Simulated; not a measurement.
# Electron bands of TiS₂

A single layer of TiS₂ with a hexagonal cell, 2.8 Å from its lowest to its highest nuclei, a = 3.417 Å in the plane. The bands below were taken from a PBE calculation by the program (a plane-wave cutoff of 420 eV and 12 × 12 × 1 k-points). Dots are the computed points. Zero is the top of the valence band.

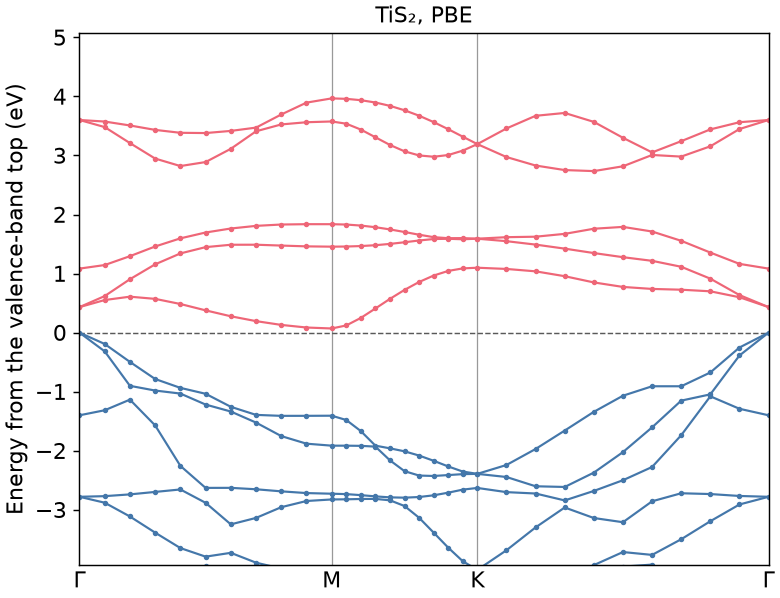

On the lines shown, the highest filled state is at Γ, the lowest empty one at M. That makes an indirect gap of 0.07 eV. Vertical transitions start at 0.43 eV, at Γ.

Cost of the run (SCF and bands, PBE, TiS2, 3 atoms, k-mesh 12×12×1, cutoff 420 eV): 3.7 s of wall time on 8 threads of Arm Neoverse V2, shared host.
